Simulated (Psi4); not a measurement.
**Run report: O3, energy and gradient calculation**

O3, SMILES O=[O+][O-], computed with B3LYP/cc-pVDZ, RKS (Psi4 1.11).

The geometry comes from this level: PBE0-D4/def2-TZVP.

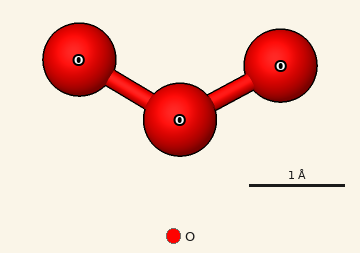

**Figure 1.** The structure as given in the input (ball-and-stick view, seen at a tilt).

### Input file (o3.dat)
```
memory 1600 mb

molecule {
  0 1
  O      0.848700    -0.535900     0.409500
  O     -0.228900    -0.317600    -0.159400
  O     -0.619800     0.853500    -0.250100
  symmetry c1
}

set basis cc-pVDZ
set scf_type df
set soscf true

gradient("b3lyp")
```

Machine: 1 thread of Intel Xeon (Granite Rapids), 16 GiB of memory available, shared host.

Run as:
```bash
psi4 o3.dat o3.out -n 1
```

### Log
```
Psi4 1.11 release

gradient() will perform analytic gradient computation.

   => Loading Basis Set <=

    Name: CC-PVDZ
    Role: ORBITAL
    Keyword: BASIS

         ---------------------------------------------------------
                                   SCF
                              RKS Reference
                        1 Threads,   1525 MiB Core
         ---------------------------------------------------------

  ==> Geometry <==

    Molecular point group: c1
    Full point group: Cs

    Geometry (in Angstrom), charge = 0, multiplicity = 1:

       Center              X                  Y                   Z               Mass
    ------------   -----------------  -----------------  -----------------  -----------------
         O            0.941013495675    -0.538204748174     0.000000000000    15.994914619570
         O           -0.277369937099    -0.318965904124    -0.000000000000    15.994914619570
         O           -0.663643558576     0.857170652298     0.000000000000    15.994914619570

  Running in c1 symmetry.

  Rotational constants: A =      3.93245  B =      0.46614  C =      0.41674 [cm^-1]
  Rotational constants: A = 117891.98564  B =  13974.45955  C =  12493.52542 [MHz]
  Nuclear repulsion =   70.641648328371076

  Charge       = 0
  Multiplicity = 1
  Electrons    = 24
  Nalpha       = 12
  Nbeta        = 12

  ==> Algorithm <==

  SCF Algorithm Type is DF.
  DIIS enabled.
  MOM disabled.
  Fractional occupation disabled.
  Guess Type is SAD.
  Energy threshold   = 1.00e-08
  Density threshold  = 1.00e-08
  Integral threshold = 1.00e-12

  ==> Primary Basis <==

  Basis Set: CC-PVDZ
    Blend: CC-PVDZ
    Number of shells: 18
    Number of basis functions: 42
    Number of Cartesian functions: 45
    Spherical Harmonics?: true
    Max angular momentum: 2

  ==> DFT Potential <==

   => LibXC <=

    Version 7.1.2

   => Composite Functional: B3LYP <=

    B3LYP Hyb-GGA Exchange-Correlation Functional

    Deriv               =              1
    GGA                 =           TRUE
    Meta                =          FALSE

    Exchange Hybrid     =           TRUE
    MP2 Hybrid          =          FALSE

   => Exchange Functionals <=

    0.0800   Slater exchange
    0.7200         Becke 88

   => Exact (HF) Exchange <=

    0.2000               HF

   => Correlation Functionals <=

    0.1900   Vosko, Wilk & Nusair (VWN5_RPA)
    0.8100   Lee, Yang & Parr

   => LibXC Density Thresholds  <==

    XC_HYB_GGA_XC_B3LYP:  1.00E-15

   => Molecular Quadrature <=

    Radial Scheme          =       TREUTLER
    Pruning Scheme         =           NONE
    Nuclear Scheme         =       TREUTLER

    Blocking Scheme        =         OCTREE
    BS radius alpha        =              1
    Pruning alpha          =              1
    Radial Points          =             75
    Spherical Points       =            302
    Total Points           =          62308
    Total Blocks           =            531
    Max Points             =            254
    Max Functions          =             42
    Weights Tolerance      =       1.00E-15

   => Loading Basis Set <=

    Name: (CC-PVDZ AUX)
    Role: JKFIT
    Keyword: DF_BASIS_SCF

  ==> Integral Setup <==

  DFHelper Memory: AOs need 0.003 GiB; user supplied 1.045 GiB.
  SCF_SUBTYPE=INCORE selected. In-core MEM_DF algorithm will be used.
  Using in-core AOs.

  ==> MemDFJK: Density-Fitted J/K Matrices <==

    J tasked:                   Yes
    K tasked:                   Yes
    wK tasked:                   No
    Memory [MiB]:              1069
    Algorithm:                 Core
    Schwarz Cutoff:           1E-12
    Mask sparsity (%):       0.0000
    Fitting Condition:        1E-10

   => Auxiliary Basis Set <=

  Basis Set: (CC-PVDZ AUX)
    Blend: CC-PVDZ-JKFIT
    Number of shells: 72
    Number of basis functions: 210
    Number of Cartesian functions: 243
    Spherical Harmonics?: true
    Max angular momentum: 3

  Cached 100.0% of DFT collocation blocks in 0.073 [GiB].

  Minimum eigenvalue in the overlap matrix is 1.5654873251E-02.
  Reciprocal condition number of the overlap matrix is 4.8254363900E-03.
    Using symmetric orthogonalization.

  ==> Pre-Iterations <==

  SCF Guess: Superposition of Atomic Densities via on-the-fly atomic UHF (no occupation information).

   -------------------------
    Irrep   Nso     Nmo
   -------------------------
     A         42      42
   -------------------------
    Total      42      42
   -------------------------

  ==> Iterations <==

                           Total Energy        Delta E     RMS |[F,P]|

   @DF-RKS iter SAD:  -225.21410844253919   -2.25214e+02   0.00000e+00
   @DF-RKS iter   1:  -225.28134508366401   -6.72366e-02   1.55269e-02 ADIIS/DIIS
   @DF-RKS iter   2:  -224.89690623150551    3.84439e-01   2.96471e-02 ADIIS/DIIS
   @DF-RKS iter   3:  -225.42196889289815   -5.25063e-01   2.21770e-03 ADIIS/DIIS
   @DF-RKS iter   4:  -225.42483843556329   -2.86954e-03   4.59630e-04 SOKS, nmicro=5
   @DF-RKS iter   5:  -225.42497925021306   -1.40815e-04   4.08395e-06 SOKS, nmicro=5
   @DF-RKS iter   6:  -225.42497926369415   -1.34811e-08   9.09938e-08 SOKS, nmicro=5
   @DF-RKS iter   7:  -225.42497926369950   -5.34328e-12   4.60893e-09 SOKS, nmicro=conv
  Energy and wave function converged.

  ==> Post-Iterations <==

   Electrons on quadrature grid:
      Ntotal   =   23.9999981156 ; deviation = -1.884e-06

    Orbital Energies [Eh]
    ---------------------

    Doubly Occupied:

       1A    -19.432709     2A    -19.248167     3A    -19.248105
       4A     -1.393108     5A     -1.114309     6A     -0.769693
       7A     -0.611786     8A     -0.596497     9A     -0.588412
      10A     -0.359383    11A     -0.341073    12A     -0.327240

    Virtual:

      13A     -0.172348    14A      0.113234    15A      0.205101
      16A      0.744870    17A      0.783029    18A      0.804911
      19A      0.817494    20A      0.892073    21A      0.919641
      22A      0.932722    23A      0.959273    24A      1.053648
      25A      1.084657    26A      1.609754    27A      1.706275
      28A      1.937838    29A      2.033057    30A      2.110253
      31A      2.470635    32A      2.499675    33A      2.521231
      34A      2.540352    35A      2.574413    36A      2.701626
      37A      2.858544    38A      3.088188    39A      3.269646
      40A      3.326202    41A      3.778908    42A      3.790000

    Final Occupation by Irrep:
              A
    DOCC [    12 ]
    NA   [    12 ]
    NB   [    12 ]

  @DF-RKS Final Energy:  -225.42497926369950

   => Energetics <=

    Nuclear Repulsion Energy =             70.6416483283710761
    One-Electron Energy =                -449.2084367797552886
    Two-Electron Energy =                 173.8417851642014114
    DFT Exchange-Correlation Energy =     -20.6999759765166615
    Empirical Dispersion Energy =           0.0000000000000000
    VV10 Nonlocal Energy =                  0.0000000000000000
    Total Energy =                       -225.4249792636994982

Computation Completed

Properties will be evaluated at   0.000000,   0.000000,   0.000000 [a0]

Properties computed using the SCF density matrix

 Multipole Moments:

 ------------------------------------------------------------------------------------
     Multipole            Electronic (a.u.)      Nuclear  (a.u.)        Total (a.u.)
 ------------------------------------------------------------------------------------

 L = 1.  Multiply by 2.5417464519 to convert [e a0] to [Debye]
 Dipole X            :         -0.1631745            0.0000000           -0.1631745
 Dipole Y            :         -0.1876296            0.0000000           -0.1876296
 Dipole Z            :         -0.0000000            0.0000000           -0.0000000
 Magnitude           :                                                    0.2486579

 ------------------------------------------------------------------------------------

	total time  =          3 seconds =       0.05 minutes

         ------------------------------------------------------------
                                   SCF GRAD
         ------------------------------------------------------------

  ==> Geometry <==

    Molecular point group: c1
    Full point group: Cs

    Geometry (in Angstrom), charge = 0, multiplicity = 1:

       Center              X                  Y                   Z               Mass
    ------------   -----------------  -----------------  -----------------  -----------------
         O            0.941013495675    -0.538204748174     0.000000000000    15.994914619570
         O           -0.277369937099    -0.318965904124    -0.000000000000    15.994914619570
         O           -0.663643558576     0.857170652298     0.000000000000    15.994914619570

  Nuclear repulsion =   70.641648328371076

  ==> Basis Set <==

  Basis Set: CC-PVDZ
    Blend: CC-PVDZ
    Number of shells: 18
    Number of basis functions: 42
    Number of Cartesian functions: 45
    Spherical Harmonics?: true
    Max angular momentum: 2

  ==> DFJKGrad: Density-Fitted SCF Gradients <==

    Gradient:                    1
    J tasked:                  Yes
    K tasked:                  Yes
    wK tasked:                  No
    Integrals threads:           1
    Memory [MiB]:             1144
    Schwarz Cutoff:          1E-12
    Fitting Condition:       1E-10

   => Auxiliary Basis Set <=

  Basis Set: (CC-PVDZ AUX)
    Blend: CC-PVDZ-JKFIT
    Number of shells: 72
    Number of basis functions: 210
    Number of Cartesian functions: 243
    Spherical Harmonics?: true
    Max angular momentum: 3

  ==> DFT Potential <==

   => LibXC <=

    Version 7.1.2

   => Composite Functional: B3LYP <=

    B3LYP Hyb-GGA Exchange-Correlation Functional

    Deriv               =              1
    GGA                 =           TRUE
    Meta                =          FALSE

    Exchange Hybrid     =           TRUE
    MP2 Hybrid          =          FALSE

   => Exchange Functionals <=

    0.0800   Slater exchange
    0.7200         Becke 88

   => Exact (HF) Exchange <=

    0.2000               HF

   => Correlation Functionals <=

    0.1900   Vosko, Wilk & Nusair (VWN5_RPA)
    0.8100   Lee, Yang & Parr

   => LibXC Density Thresholds  <==

    XC_HYB_GGA_XC_B3LYP:  1.00E-15

   => Molecular Quadrature <=

    Radial Scheme          =       TREUTLER
    Pruning Scheme         =           NONE
    Nuclear Scheme         =       TREUTLER

    Blocking Scheme        =         OCTREE
    BS radius alpha        =              1
    Pruning alpha          =              1
    Radial Points          =             75
    Spherical Points       =            302
    Total Points           =          62308
    Total Blocks           =            531
    Max Points             =            254
    Max Functions          =             42
    Weights Tolerance      =       1.00E-15

  -Total Gradient:
     Atom            X                  Y                   Z
    ------   -----------------  -----------------  -----------------
       1       -0.025933563355     0.004784077161     0.000000000000
       2        0.017592540415     0.020239517678     0.000000000000
       3        0.008340383469    -0.025024329017     0.000000000000

	total time  =          0 seconds =       0.00 minutes

    Psi4 run time: 0:00:02.98
```

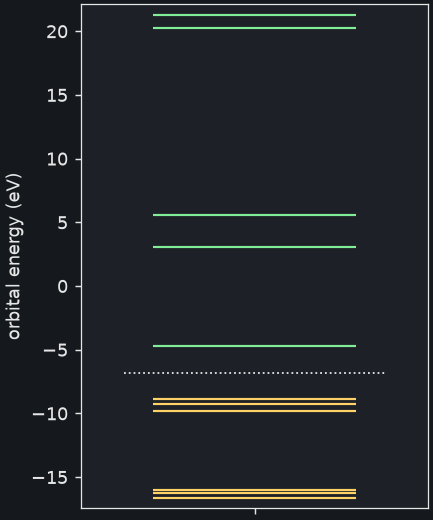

**Figure 2.** Orbital energies near the frontier; the dotted line parts filled from empty levels, and levels within 0.02 eV of each other stand side by side. Highest filled −8.90 eV, lowest empty −4.69 eV, 4.21 eV apart.

### Summary

- outcome: converged
- total energy: −225.424979 hartree
- basis functions: 42
- largest force: 1.379 eV/Å
- HOMO: −8.90 eV
- LUMO: −4.69 eV
- dipole moment: 0.63 D
- wall time: 3.9 s
- peak memory: 0.28 GiB
